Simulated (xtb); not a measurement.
# Geometry relaxation, with input and output: AlClO (part 1 of 2)

AlClO, computed with GFN2-xTB (xtb 6.7.1).

The geometry comes from this level: GFN2-xTB.

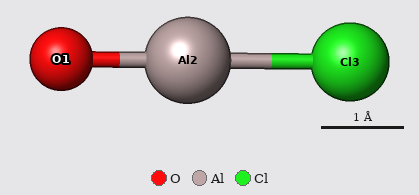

**Figure 1.** The structure as given in the input (ball-and-stick view, seen at a tilt; atoms are numbered from 1 in the order of the input). Sticks mark near contacts.

The input (geom.xyz):
```
3

O      0.107470     1.694260     0.245960
Al     0.009340     0.147220     0.021380
Cl    -0.116820    -1.841490    -0.267330
```

File detailed.inp:
```
$chrg 0
$spin 0
$end
```

Machine: 1 thread of AMD EPYC (Zen 5), 450 GiB of memory available, shared host.

Launch command:
```bash
xtb geom.xyz --ohess vtight --input detailed.inp > xtb.out 2> xtb.err
```

Log:
```
* xtb version 6.7.1
   ID    Z sym.   atoms
    1    8 O      1
    2   13 Al     2
    3   17 Cl     3

           -------------------------------------------------
          |                Calculation Setup                |
           -------------------------------------------------

          program call               : xtb geom.xyz --ohess vtight --input detailed.inp
          coordinate file            : geom.xyz
          omp threads                :                     1

           -------------------------------------------------
          |                 G F N 2 - x T B                 |
           -------------------------------------------------

      * Hamiltonian:
        H0-scaling (s, p, d)           1.850000    2.230000    2.230000
        zeta-weighting                 0.500000
      * Dispersion:
        s8                             2.700000
        a1                             0.520000
        a2                             5.000000
        s9                             5.000000
      * Repulsion:
        kExp                           1.500000    1.000000
        rExp                           1.000000
      * Coulomb:
        alpha                          2.000000
        third order                    shell-resolved
        anisotropic                    true
        a3                             3.000000
        a5                             4.000000
        cn-shift                       1.200000
        cn-exp                         4.000000
        max-rad                        5.000000

          ...................................................
          :                      SETUP                      :
          :.................................................:
          :  # basis functions                  24          :
          :  # atomic orbitals                  22          :
          :  # shells                            8          :
          :  # electrons                        16          :
          :  max. iterations                   250          :
          :  Hamiltonian                  GFN2-xTB          :
          :  restarted?                      false          :
          :  GBSA solvation                  false          :
          :  PC potential                    false          :
          :  electronic temp.          300.0000000     K    :
          :  accuracy                    1.0000000          :
          :  -> integral cutoff          0.2500000E+02      :
          :  -> integral neglect         0.1000000E-07      :
          :  -> SCF convergence          0.1000000E-05 Eh   :
          :  -> wf. convergence          0.1000000E-03 e    :
          :  Broyden damping             0.4000000          :
          :  net charge                          0          :
          :  unpaired electrons                  0          :
          ...................................................

 iter      E             dE          RMSdq      gap      omega  full diag
   1     -9.7540093 -0.975401E+01  0.422E+01    4.83       0.0  T
   2     -9.8039434 -0.499340E-01  0.267E+01    3.71       1.0  T
   3     -9.7529713  0.509721E-01  0.716E+00    4.32       1.0  T
   4     -9.8107396 -0.577684E-01  0.216E+00    3.39       1.0  T
   5     -9.8141848 -0.344521E-02  0.135E+00    3.63       1.0  T
   6     -9.8144808 -0.295929E-03  0.369E-01    3.66       1.0  T
   7     -9.8145156 -0.348722E-04  0.797E-02    3.65       1.0  T
   8     -9.8145171 -0.146898E-05  0.452E-02    3.66       1.3  T
   9     -9.8145160  0.106952E-05  0.473E-02    3.65       1.2  T
  10     -9.8145175 -0.143078E-05  0.531E-02    3.66       1.1  T
  11     -9.8145199 -0.244780E-05  0.423E-03    3.65      13.6  T
  12     -9.8145199 -0.129861E-07  0.282E-03    3.65      20.5  T
  13     -9.8145199 -0.192611E-08  0.159E-03    3.65      36.3  T
  14     -9.8145199 -0.623297E-08  0.268E-04    3.65     215.5  T
  15     -9.8145199 -0.917382E-10  0.751E-05    3.65     768.4  T

   *** convergence criteria satisfied after 15 iterations ***

         #    Occupation            Energy/Eh            Energy/eV
      -------------------------------------------------------------
         1        2.0000           -1.0854028             -29.5353
         2        2.0000           -0.6233093             -16.9611
         3        2.0000           -0.5283310             -14.3766
         4        2.0000           -0.4947120             -13.4618
         5        2.0000           -0.4947120             -13.4618
         6        2.0000           -0.4465525             -12.1513
         7        2.0000           -0.4343855             -11.8202
         8        2.0000           -0.4343855             -11.8202 (HOMO)
         9                         -0.3001026              -8.1662 (LUMO)
        10                         -0.1662311              -4.5234
        11                         -0.1662311              -4.5234
        12                         -0.1436260              -3.9083
        13                         -0.1436260              -3.9083
       ...                                ...                  ...
        22                          1.3730085              37.3615
      -------------------------------------------------------------
                  HL-Gap            0.1342830 Eh            3.6540 eV
             Fermi-level           -0.3672441 Eh           -9.9932 eV

 SCC (total)                   0 d,  0 h,  0 min,  0.003 sec
 SCC setup                      ...        0 min,  0.000 sec (  2.405%)
 Dispersion                     ...        0 min,  0.000 sec (  0.807%)
 classical contributions        ...        0 min,  0.000 sec (  0.389%)
 integral evaluation            ...        0 min,  0.000 sec ( 14.473%)
 iterations                     ...        0 min,  0.002 sec ( 62.494%)
 molecular gradient             ...        0 min,  0.000 sec ( 17.269%)
 printout                       ...        0 min,  0.000 sec (  1.686%)

         :::::::::::::::::::::::::::::::::::::::::::::::::::::
         ::                     SUMMARY                     ::
         :::::::::::::::::::::::::::::::::::::::::::::::::::::
         :: total energy              -9.769995360740 Eh    ::
         :: gradient norm              0.000033230040 Eh/a0 ::
         :: HOMO-LUMO gap              3.654025501097 eV    ::
         ::.................................................::
         :: SCC energy                -9.814519964092 Eh    ::
         :: -> isotropic ES            0.060171622824 Eh    ::
         :: -> anisotropic ES          0.010420320200 Eh    ::
         :: -> anisotropic XC         -0.008578185849 Eh    ::
         :: -> dispersion             -0.001422255300 Eh    ::
         :: repulsion energy           0.044524603352 Eh    ::
         :: add. restraining           0.000000000000 Eh    ::
         :: total charge               0.000000000000 e     ::
         :::::::::::::::::::::::::::::::::::::::::::::::::::::

      -----------------------------------------------------------
     |                   =====================                   |
     |                        A N C O P T                        |
     |                   =====================                   |
     |               Approximate Normal Coordinate               |
     |                Rational Function Optimizer                |
      -----------------------------------------------------------
      -----------------------------------------------------------
     |                   =====================                   |
     |                        A N C O P T                        |
     |                   =====================                   |
     |               Approximate Normal Coordinate               |
     |                Rational Function Optimizer                |
      -----------------------------------------------------------

          ...................................................
          :                      SETUP                      :
          :.................................................:
          :   optimization level         verytight          :
          :   max. optcycles                   200          :
          :   ANC micro-cycles                  20          :
          :   degrees of freedom                 4          :
          :.................................................:
          :   RF solver                   davidson          :
          :   write xtbopt.log                true          :
          :   linear (good luck)              true          :
          :   energy convergence         0.1000000E-06 Eh   :
          :   grad. convergence          0.2000000E-03 Eh/α :
          :   maxmium RF displ.          1.0000000          :
          :   Hlow (freq-cutoff)         0.1000000E-01      :
          :   Hmax (freq-cutoff)         5.0000000          :
          :   S6 in model hess.         20.0000000          :
          ...................................................

generating ANC from exact Hessian ...
Using Lindh-Hessian (1995)
 Shifting diagonal of input Hessian by    9.9220609123264816E-003
 Lowest  eigenvalues of input Hessian
    0.000000    0.000000    0.000000    0.000000    0.000000    0.010000
    0.078395    0.261278    1.865053
 Highest eigenvalues
    0.000000    0.000000    0.010000    0.078395    0.261278    1.865053

........................................................................
.............................. CYCLE    1 ..............................
........................................................................

 iter      E             dE          RMSdq      gap      omega  full diag
   1     -9.8145199 -0.981452E+01  0.169E-06    3.65       0.0  T
   2     -9.8145199 -0.177636E-14  0.193E-06    3.65   29895.3  T
   3     -9.8145199 -0.159872E-13  0.464E-07    3.65  100000.0  T
     SCC iter.                  ...        0 min,  0.000 sec
     gradient                   ...        0 min,  0.000 sec
 * total energy  :    -9.7699954 Eh     change       -0.1115730E-10 Eh
   gradient norm :     0.0000329 Eh/α   predicted     0.0000000E+00 (-100.00%)
   displ. norm   :     0.0000479 α      lambda        0.1451161E-08
   maximum displ.:     0.0000382 α      in ANC's #3, #4, #2, ...

   *** GEOMETRY OPTIMIZATION CONVERGED AFTER 1 ITERATIONS ***

------------------------------------------------------------------------
 total energy gain   :        -0.0000000 Eh       -0.0000 kcal/mol
 total RMSD          :         0.0000000 a0        0.0000 Å
 total power (kW/mol):        -0.0000000 (step)   -0.0000 (real)
------------------------------------------------------------------------

 ANCopt (total)                0 d,  0 h,  0 min,  0.002 sec
 optimizer setup                ...        0 min,  0.000 sec (  3.202%)
 model hessian                  ...        0 min,  0.000 sec (  1.258%)
 ANC generation                 ...        0 min,  0.000 sec (  1.729%)
 coordinate transformation      ...        0 min,  0.000 sec (  0.743%)
 single point calculation       ...        0 min,  0.001 sec ( 81.584%)
 optimization log               ...        0 min,  0.000 sec (  2.680%)
 hessian update                 ...        0 min,  0.000 sec (  0.123%)
 rational function              ...        0 min,  0.000 sec (  4.740%)

================
 final structure:
================
3
 xtb: 6.7.1
O            0.10747000000000        1.69426000000000        0.24596000000000
Al           0.00934000000000        0.14722000000000        0.02138000000000
Cl          -0.11682000000000       -1.84149000000000       -0.26733000000000

 Bond Distances (Angstroems)
 ---------------------------
O1-Al2=1.5663        Al2-O1=1.5663        Al2-Cl3=2.0135       Cl3-Al2=2.0135
 Al O  Rav=1.5663 sigma=0.0000  Rmin=1.5663  Rmax=1.5663     1
 Cl Al Rav=2.0135 sigma=0.0000  Rmin=2.0135  Rmax=2.0135     1

 selected bond angles (degree)
 --------------------
Cl3-Al2-O1=180.00

 selected dihedral angles (degree)
 ---------------------------------

           -------------------------------------------------
          |                Final Singlepoint                |
           -------------------------------------------------

          ...................................................
          :                      SETUP                      :
          :.................................................:
          :  # basis functions                  24          :
          :  # atomic orbitals                  22          :
          :  # shells                            8          :
          :  # electrons                        16          :
          :  max. iterations                   250          :
          :  Hamiltonian                  GFN2-xTB          :
          :  restarted?                      false          :
          :  GBSA solvation                  false          :
          :  PC potential                    false          :
          :  electronic temp.          300.0000000     K    :
          :  accuracy                    1.0000000          :
          :  -> integral cutoff          0.2500000E+02      :
          :  -> integral neglect         0.1000000E-07      :
          :  -> SCF convergence          0.1000000E-05 Eh   :
          :  -> wf. convergence          0.1000000E-03 e    :
          :  Broyden damping             0.4000000          :
          :  net charge                          0          :
          :  unpaired electrons                  0          :
          ...................................................
```

Timing: the xtb run behind this (3 atoms in its input) took 0.06 s on one thread of AMD EPYC 9R45 (Zen 5). The machine was shared, so the time is rough.
